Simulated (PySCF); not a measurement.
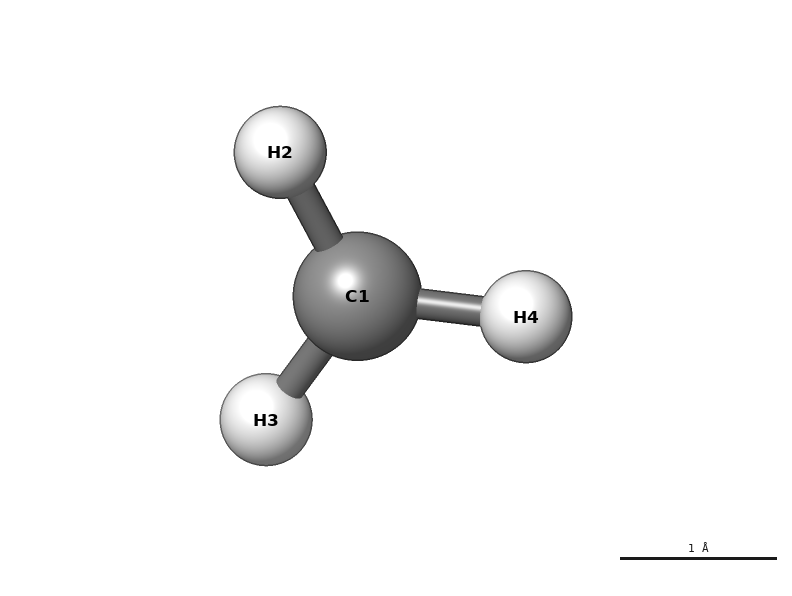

Charge +1, singlet. The geometry was computed by an optimisation with PBE0-D3(BJ)/def2-SVP. No frequency run is at hand to confirm it as a minimum.

Give these bond angles: H2–C1–H3.

| angle | degrees |
| --- | --- |
| H2–C1–H3 | 120.0 |

Time and hardware: the PBE0-D3(BJ)/def2-SVP geometry optimisation behind this took 1.5 s on one thread of Intel Xeon Platinum 8375C. Shared host.
